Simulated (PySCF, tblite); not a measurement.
# AlBr4−: dynamics, then NMR shifts on frames

Aim: move AlBr4− (`[Br][Al-]([Br])([Br])[Br]`) away from its starting geometry and see how NMR shifts follow the geometry.

Computed with tblite 0.8.0 and PySCF 2.14.0, with density-fitted response routines of our own, on a single molecule in the gas phase. Atoms are numbered from 0 throughout.

### Step 1. The starting structure

5 atoms, charge -1, multiplicity 1; geometry from: GFN2-xTB.

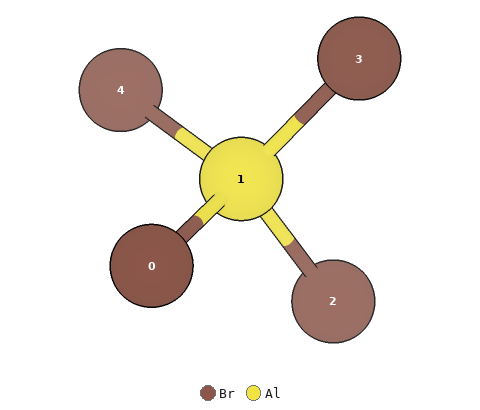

The starting geometry (bromine brown, aluminium yellow), atoms numbered.

### Step 2. Thermal motion with GFN2-xTB

The job: settings as JSON, then the geometry in Å.

```
{"job": {"kind": "md", "xc": "GFN2-xTB", "basis": "xTB", "temperature": 600, "steps": 2000, "every": 50, "frames": 5}, "charge": -1, "multiplicity": 1}
Br     0.359630    -1.741970    -1.487457
Al     0.001680     0.000811    -0.003302
Br    -0.694453     1.877388    -1.169525
Br     1.971465     0.476608     1.119365
Br    -1.629700    -0.609984     1.523734
```

With the program's defaults for keys left out, this is: GFN2-xTB Langevin dynamics, gas phase.

Launch:

```
$ OMP_NUM_THREADS=1 python probes_run.py task.json out
```

This one command runs all jobs of the session in turn.

Log:

```text
t/fs     T/K      E/eV
    0.0   232.8   -489.09873
   25.0   354.5   -488.96868
   50.0   438.0   -489.01535
   75.0   264.6   -488.92108
  100.0   385.1   -488.96014
  125.0   378.3   -488.93788
  150.0   320.8   -488.87611
  175.0   704.6   -488.82599
  200.0   476.9   -488.76042
  225.0   312.1   -488.74485
  250.0   292.0   -488.77663
  275.0   469.2   -488.79809
  300.0   611.1   -488.98814
  325.0   473.7   -488.96522
  350.0   318.2   -488.93454
  375.0   422.2   -488.91025
  400.0   563.8   -488.78962
  425.0   685.7   -488.88423
  450.0   423.2   -488.91223
  475.0   657.5   -488.90571
  500.0   613.7   -488.94417
  525.0   787.8   -488.87172
  550.0   492.9   -488.87873
  575.0   552.8   -488.85917
  600.0   764.2   -488.88103
  625.0   884.6   -488.90572
  650.0   834.1   -488.91834
  675.0   728.1   -488.87591
  700.0   899.6   -488.95127
  725.0   448.3   -488.89991
  750.0   711.5   -488.94604
  775.0   515.9   -488.99700
  800.0   390.5   -488.92420
  825.0   674.8   -488.90197
  850.0   321.9   -488.74795
  875.0   571.9   -488.82856
  900.0   617.3   -488.79128
  925.0   795.9   -488.92329
  950.0   432.3   -488.65369
  975.0   803.2   -488.96057
 1000.0   779.5   -488.90060
```

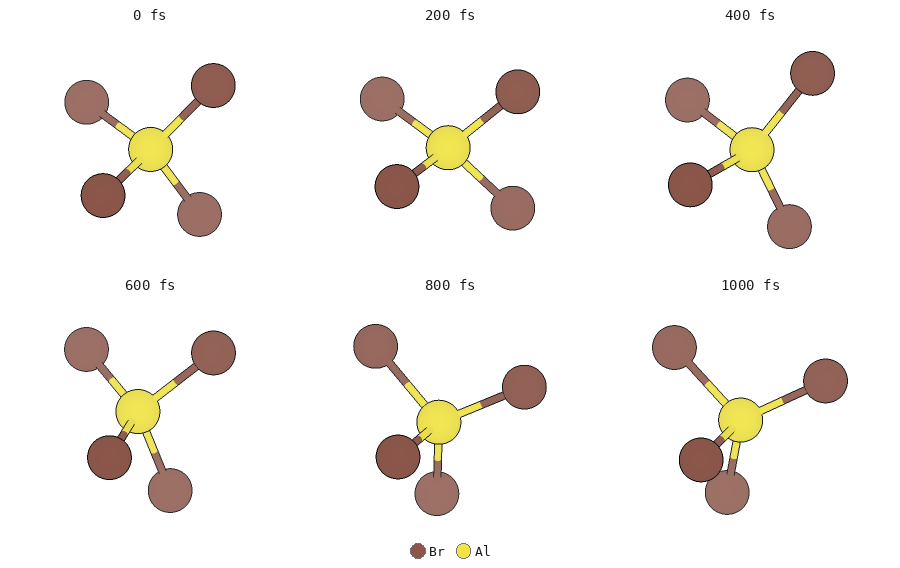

Frames of the run.

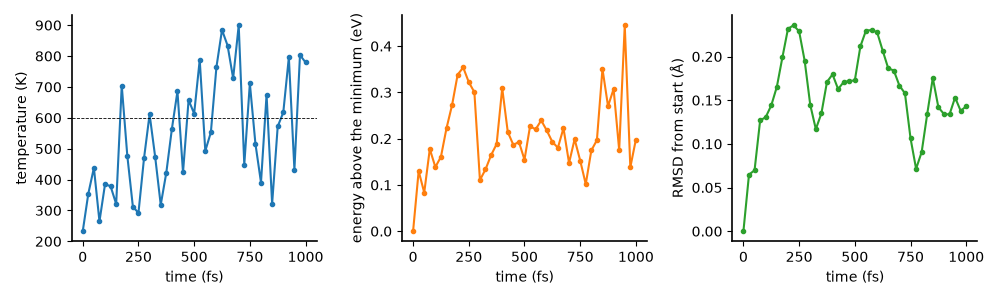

Temperature, potential energy and distance from the start.

Positions (Å) and forces (eV/Å) at 1000 fs:

```xyz
5

Br    0.602   -1.918   -1.765    0.108    0.333    0.330
Al   -0.125   -0.147   -0.333   -0.385   -1.729    0.229
Br   -1.864    0.650   -1.552   -0.413    0.554   -0.190
Br    1.597    1.138    0.353    0.351    0.403    0.115
Br   -1.099   -1.280    1.573    0.340    0.438   -0.484
```

### Step 3. Nuclear shieldings: 250 fs, PBE0/pcSseg-1

The job: settings as JSON, then the geometry in Å.

```
{"job": {"kind": "nmr", "xc": "PBE0", "basis": "pcSseg-1", "pop": false}, "charge": -1, "multiplicity": 1}
Br     0.076900    -1.879300    -1.464000
Al    -0.337000    -0.041600    -0.044000
Br    -0.561600     2.077800    -1.232100
Br     1.582500     0.788100     1.003300
Br    -1.932300    -0.555900     1.483200
```

Level: GIAO PBE0/pcSseg-1 NMR shielding, non-relativistic, gas phase.

Log:

```text
coarse grid: 35680 points
cycle   1  E = -10536.9736861519  dE = -4.677e+00  |g| = 1.327e+00  |ddm| = 2.609e+00
cycle   2  E = -10537.0031888756  dE = -2.950e-02  |g| = 5.390e-01  |ddm| = 7.099e-01
cycle   3  E = -10537.0200472025  dE = -1.686e-02  |g| = 1.516e-01  |ddm| = 4.496e-01
cycle   4  E = -10537.0252367468  dE = -5.190e-03  |g| = 5.653e-02  |ddm| = 2.115e-01
cycle   5  E = -10537.0260657876  dE = -8.290e-04  |g| = 6.753e-03  |ddm| = 6.015e-02
cycle   6  E = -10537.0260730216  dE = -7.234e-06  |g| = 7.322e-04  |ddm| = 7.968e-03
final grid: 64192 points
cycle   7  E = -10537.0260079660  dE = -9.242e-08  |g| = 6.575e-04  |ddm| = 1.340e-03
cycle   8  E = -10537.0260079493  dE =  1.670e-08  |g| = 6.861e-04  |ddm| = 1.096e-03
cycle   9  E = -10537.0260080138  dE = -6.450e-08  |g| = 6.161e-05  |ddm| = 6.299e-04
cycle  10  E = -10537.0260080147  dE = -9.823e-10  |g| = 1.271e-05  |ddm| = 7.082e-05
converged SCF energy = -10537.0260080147

GIAO shielding tensors (ppm)
atom      isotropic    diamagn.    paramagn.     s11        s22        s33       span
  0 Br    2596.866    3125.459    -528.593   2391.046   2466.548   2933.004    541.958
  1 Al     434.430     789.379    -354.949    412.879    429.349    461.063     48.184
  2 Br    2463.560    3125.888    -662.328   2148.665   2352.865   2889.151    740.485
  3 Br    2474.943    3126.245    -651.302   2206.316   2372.878   2845.634    639.318
  4 Br    2607.315    3125.126    -517.811   2424.975   2494.206   2902.764    477.788
```

Run time: 26 s. Hardware: 1 thread of Intel Xeon Platinum 8488C, shared host; peak memory 0.88 GiB.

The references, computed at this level on geometries of the same kind, shield at (ppm): ²⁷Al AlH4- 490.0, ⁷⁹Br HBr 2622. Their shielding less the atom's gives the shift. The references are single molecules in the gas phase. Shifts against hydride references such as AlH4− lie on their own scale. Each atom is listed at this fixed geometry, with no averaging over motion; a spectrum would average atoms that exchange fast.

| atoms | environment | σ (ppm) | δ (ppm) |
| --- | --- | --- | --- |
| Br2 | bromine bonded to Al | 2464 | 158 |
| Br3 | bromine bonded to Al | 2475 | 147 |
| Br0 | bromine bonded to Al | 2597 | 25 |
| Br4 | bromine bonded to Al | 2607 | 15 |
| Al1 | aluminium bonded to 4 Br | 434.4 | 55.5 |

### Step 4. Shielding tensors: 425 fs, PBE0/pcSseg-1

The job: settings as JSON, then the geometry in Å.

```
{"job": {"kind": "nmr", "xc": "PBE0", "basis": "pcSseg-1", "pop": false}, "charge": -1, "multiplicity": 1}
Br    -0.026200    -1.791300    -1.466300
Al    -0.279600     0.022400    -0.075400
Br    -1.051400     1.671600    -1.626100
Br     1.679600     0.687800     1.266100
Br    -1.929600    -0.491300     1.406900
```

With the program's defaults for keys left out, this is: GIAO PBE0/pcSseg-1 NMR shielding, non-relativistic, gas phase.

Log:

```text
coarse grid: 35680 points
cycle   1  E = -10536.9799688014  dE = -4.701e+00  |g| = 1.327e+00  |ddm| = 2.593e+00
cycle   2  E = -10537.0091228118  dE = -2.915e-02  |g| = 5.374e-01  |ddm| = 6.803e-01
cycle   3  E = -10537.0252994707  dE = -1.618e-02  |g| = 1.483e-01  |ddm| = 4.332e-01
cycle   4  E = -10537.0302711666  dE = -4.972e-03  |g| = 5.711e-02  |ddm| = 2.095e-01
cycle   5  E = -10537.0311409862  dE = -8.698e-04  |g| = 6.271e-03  |ddm| = 6.096e-02
cycle   6  E = -10537.0311470642  dE = -6.078e-06  |g| = 5.580e-04  |ddm| = 7.644e-03
final grid: 64192 points
cycle   7  E = -10537.0311118488  dE = -1.108e-07  |g| = 4.619e-04  |ddm| = 1.187e-03
cycle   8  E = -10537.0311118477  dE =  1.090e-09  |g| = 4.546e-04  |ddm| = 7.353e-04
cycle   9  E = -10537.0311118699  dE = -2.222e-08  |g| = 4.599e-05  |ddm| = 3.878e-04
cycle  10  E = -10537.0311118704  dE = -5.057e-10  |g| = 1.302e-05  |ddm| = 5.549e-05
converged SCF energy = -10537.0311118704

GIAO shielding tensors (ppm)
atom      isotropic    diamagn.    paramagn.     s11        s22        s33       span
  0 Br    2544.038    3125.629    -581.590   2354.943   2403.077   2874.095    519.152
  1 Al     433.598     789.291    -355.692    426.679    434.268    439.848     13.168
  2 Br    2540.306    3125.574    -585.268   2315.980   2391.448   2913.489    597.509
  3 Br    2573.339    3125.687    -552.348   2357.652   2401.583   2960.781    603.129
  4 Br    2561.684    3125.423    -563.739   2373.040   2437.841   2874.172    501.132
```

Wall time 26 s (1 thread of Intel Xeon Platinum 8488C, shared host); peak memory 0.95 GiB.

In short: δ Br2 82, Br0 78, Br4 60, Br3 49 ppm.

### Step 5. Shielding tensors: 625 fs, PBE0/pcSseg-1

The job: settings as JSON, then the geometry in Å.

```
{"job": {"kind": "nmr", "xc": "PBE0", "basis": "pcSseg-1", "pop": false}, "charge": -1, "multiplicity": 1}
Br     0.473800    -1.933400    -1.991800
Al    -0.209900    -0.342000    -0.536300
Br    -1.378900     1.137300    -1.906400
Br     1.449100     0.668600     0.656500
Br    -1.519100    -0.923200     1.368300
```

Method: GIAO PBE0/pcSseg-1 NMR shielding, non-relativistic, gas phase.

Log:

```text
coarse grid: 35680 points
cycle   1  E = -10536.9816353883  dE = -4.605e+00  |g| = 1.325e+00  |ddm| = 2.630e+00
cycle   2  E = -10537.0127775799  dE = -3.114e-02  |g| = 5.310e-01  |ddm| = 6.315e-01
cycle   3  E = -10537.0268098522  dE = -1.403e-02  |g| = 1.306e-01  |ddm| = 3.566e-01
cycle   4  E = -10537.0298258290  dE = -3.016e-03  |g| = 4.957e-02  |ddm| = 1.710e-01
cycle   5  E = -10537.0305285874  dE = -7.028e-04  |g| = 6.367e-03  |ddm| = 5.452e-02
cycle   6  E = -10537.0305350828  dE = -6.495e-06  |g| = 5.413e-04  |ddm| = 7.631e-03
final grid: 64192 points
cycle   7  E = -10537.0304573350  dE = -9.281e-08  |g| = 4.388e-04  |ddm| = 1.141e-03
cycle   8  E = -10537.0304573329  dE =  2.041e-09  |g| = 4.428e-04  |ddm| = 7.341e-04
cycle   9  E = -10537.0304573560  dE = -2.302e-08  |g| = 3.890e-05  |ddm| = 3.866e-04
cycle  10  E = -10537.0304573563  dE = -3.456e-10  |g| = 1.179e-05  |ddm| = 4.582e-05
converged SCF energy = -10537.0304573563

GIAO shielding tensors (ppm)
atom      isotropic    diamagn.    paramagn.     s11        s22        s33       span
  0 Br    2603.403    3125.039    -521.636   2423.245   2491.836   2895.128    471.883
  1 Al     431.549     790.263    -358.715    420.656    426.471    447.518     26.862
  2 Br    2574.558    3125.591    -551.033   2364.507   2457.124   2902.043    537.536
  3 Br    2546.520    3126.251    -579.731   2330.518   2445.074   2863.968    533.450
  4 Br    2533.593    3126.063    -592.470   2288.031   2412.034   2900.714    612.683
```

Wall time 25 s (1 thread of Intel Xeon Platinum 8488C, shared host); peak memory 1 GiB.

In short: δ Br4 88, Br3 76, Br2 47, Br0 19 ppm.

### Step 6. NMR shieldings: 800 fs, PBE0/pcSseg-1

The job: settings as JSON, then the geometry in Å.

```
{"job": {"kind": "nmr", "xc": "PBE0", "basis": "pcSseg-1", "pop": false}, "charge": -1, "multiplicity": 1}
Br     0.542500    -2.145500    -1.974400
Al    -0.156400    -0.363300    -0.675500
Br    -1.953400     0.819000    -1.800400
Br     1.574000     0.927300    -0.090800
Br    -1.052100    -1.461100     1.297800
```

Level: GIAO PBE0/pcSseg-1 NMR shielding, non-relativistic, gas phase.

Log:

```text
coarse grid: 35680 points
cycle   1  E = -10536.9820266558  dE = -4.688e+00  |g| = 1.327e+00  |ddm| = 2.600e+00
cycle   2  E = -10537.0115982772  dE = -2.957e-02  |g| = 5.378e-01  |ddm| = 6.729e-01
cycle   3  E = -10537.0274538279  dE = -1.586e-02  |g| = 1.451e-01  |ddm| = 4.200e-01
cycle   4  E = -10537.0319300323  dE = -4.476e-03  |g| = 5.517e-02  |ddm| = 2.007e-01
cycle   5  E = -10537.0327439003  dE = -8.139e-04  |g| = 6.577e-03  |ddm| = 5.938e-02
cycle   6  E = -10537.0327506652  dE = -6.765e-06  |g| = 6.216e-04  |ddm| = 7.821e-03
final grid: 64192 points
cycle   7  E = -10537.0326447041  dE = -9.202e-08  |g| = 5.441e-04  |ddm| = 1.194e-03
cycle   8  E = -10537.0326446937  dE =  1.035e-08  |g| = 5.526e-04  |ddm| = 8.652e-04
cycle   9  E = -10537.0326447344  dE = -4.073e-08  |g| = 5.685e-05  |ddm| = 5.049e-04
cycle  10  E = -10537.0326447353  dE = -8.185e-10  |g| = 1.169e-05  |ddm| = 6.510e-05
converged SCF energy = -10537.0326447353

GIAO shielding tensors (ppm)
atom      isotropic    diamagn.    paramagn.     s11        s22        s33       span
  0 Br    2561.312    3125.144    -563.833   2390.070   2406.602   2887.263    497.193
  1 Al     432.966     789.728    -356.762    416.948    429.370    452.580     35.632
  2 Br    2580.172    3125.420    -545.248   2390.441   2403.788   2946.287    555.846
  3 Br    2603.573    3125.789    -522.215   2450.263   2475.921   2884.536    434.273
  4 Br    2545.833    3126.141    -580.308   2348.369   2362.729   2926.401    578.032
```

It took 25 s on 1 thread of Intel Xeon Platinum 8488C, shared host; peak memory 0.93 GiB.

This run: δ Br4 76, Br0 61, Br2 42, Br3 18 ppm.

### Step 7. Shielding tensors: 1000 fs, PBE0/pcSseg-1

The job: settings as JSON, then the geometry in Å.

```
{"job": {"kind": "nmr", "xc": "PBE0", "basis": "pcSseg-1", "pop": false}, "charge": -1, "multiplicity": 1}
Br     0.602100    -1.918100    -1.765100
Al    -0.125300    -0.147200    -0.332800
Br    -1.864000     0.649700    -1.551500
Br     1.596500     1.137600     0.352800
Br    -1.098500    -1.279700     1.573400
```

Level: GIAO PBE0/pcSseg-1 NMR shielding, non-relativistic, gas phase.

Log:

```text
coarse grid: 35680 points
cycle   1  E = -10536.9797111923  dE = -4.646e+00  |g| = 1.327e+00  |ddm| = 2.623e+00
cycle   2  E = -10537.0102583223  dE = -3.055e-02  |g| = 5.367e-01  |ddm| = 6.745e-01
cycle   3  E = -10537.0257629327  dE = -1.550e-02  |g| = 1.405e-01  |ddm| = 4.029e-01
cycle   4  E = -10537.0296570279  dE = -3.894e-03  |g| = 5.261e-02  |ddm| = 1.890e-01
cycle   5  E = -10537.0304033408  dE = -7.463e-04  |g| = 6.771e-03  |ddm| = 5.701e-02
cycle   6  E = -10537.0304107858  dE = -7.445e-06  |g| = 6.670e-04  |ddm| = 7.938e-03
final grid: 64192 points
cycle   7  E = -10537.0303275600  dE = -8.987e-08  |g| = 5.916e-04  |ddm| = 1.233e-03
cycle   8  E = -10537.0303275462  dE =  1.380e-08  |g| = 6.025e-04  |ddm| = 9.266e-04
cycle   9  E = -10537.0303275965  dE = -5.030e-08  |g| = 5.967e-05  |ddm| = 5.506e-04
cycle  10  E = -10537.0303275974  dE = -9.131e-10  |g| = 1.128e-05  |ddm| = 6.782e-05
converged SCF energy = -10537.0303275974

GIAO shielding tensors (ppm)
atom      isotropic    diamagn.    paramagn.     s11        s22        s33       span
  0 Br    2533.367    3125.687    -592.320   2317.310   2381.841   2900.948    583.639
  1 Al     432.251     789.777    -357.526    408.529    427.921    460.302     51.773
  2 Br    2563.012    3125.326    -562.314   2391.841   2430.654   2866.541    474.700
  3 Br    2628.429    3125.453    -497.025   2477.943   2499.148   2908.196    430.254
  4 Br    2553.881    3125.959    -572.078   2338.345   2398.889   2924.409    586.064
```

Run time: 25 s. Hardware: 1 thread of Intel Xeon Platinum 8488C, shared host; peak memory 0.93 GiB.

This run: δ Br0 89, Br4 68, Br2 59, Br3 -6 ppm.

### Step 8. Comparing the runs: NMR shifts

Shifts (ppm), with basis size and wall time:

| frame | Br2 | Br3 | Br0 | Br4 | Al1 | functions | time |
| --- | --- | --- | --- | --- | --- | --- | --- |
| 250 fs | 158 | 147 | 25 | 15 | 55.5 | 188 | 26 s |
| 425 fs | 82 | 49 | 78 | 60 | 56.4 | 188 | 26 s |
| 625 fs | 47 | 76 | 19 | 88 | 58.4 | 188 | 25 s |
| 800 fs | 42 | 18 | 61 | 76 | 57.0 | 188 | 25 s |
| 1000 fs | 59 | -6 | 89 | 68 | 57.7 | 188 | 25 s |

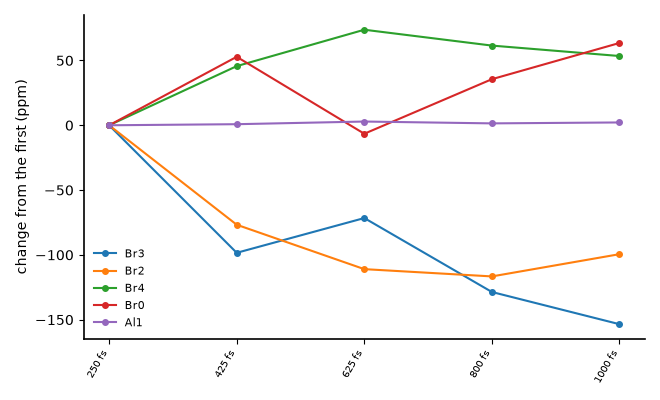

How the tabulated atoms move from run to run.

### Step 9. Results

| quantity | value |
| --- | --- |
| thermostat | 600 K |
| mean temperature, second half | 649 K |
| mean potential energy above the minimum | 0.21 eV |
| ⁷⁹Br shifts against HBr (PBE0/pcSseg-1, 250 fs) | 158, 147, 25, 15 ppm |
| ²⁷Al shifts against AlH4- (PBE0/pcSseg-1, 250 fs) | 55.5 ppm |
| range of the shift of Br3 | -6 to 147 ppm |

In the second half the potential energy averages 0.21 eV above the minimum; equipartition over 9 harmonic modes at 600 K would give 0.23 eV. With 5 atoms the temperature swings widely (233 to 900 K). Shifts at one fixed geometry are not the observed spectrum, which averages over the motion. In the first frame run (250 fs): The largest span, 740 ppm, is at Br2, where the paramagnetic term is -662 ppm. In ppm, Br3 moves most: its shift spreads over 153 ppm, from -6 (1000 fs) to 147 (250 fs). Spin-orbit coupling is left out, which matters for shieldings and couplings at and beside the heavy atoms.
